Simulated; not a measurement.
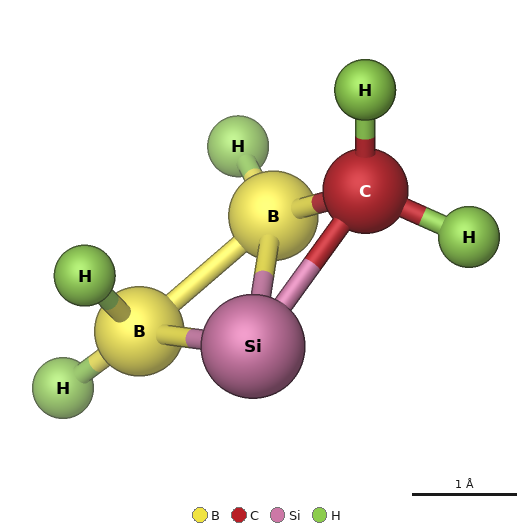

Depth is shown by fading: the farther an atom, the more it takes the colour of the background. Charge +1, singlet. The computed structure is the end point of a PBE0-D4/def2-TZVP optimisation. No frequency run is at hand to confirm it as a minimum. Masses are those of the most abundant isotopes; constants are for the rigid equilibrium geometry.

### What kind of rotor is it, and what are its rotational constants in GHz?

An asymmetric top (C1): A = 9.99, B = 7.72, C = 4.60 GHz. Ray's parameter κ is 0.16, midway between the limits.

Timing: the PBE0-D4/def2-TZVP run behind this (9 atoms in its input) needed 36 s on 2 threads of Arm Neoverse V1. The host was shared with other jobs. The program was a development build.
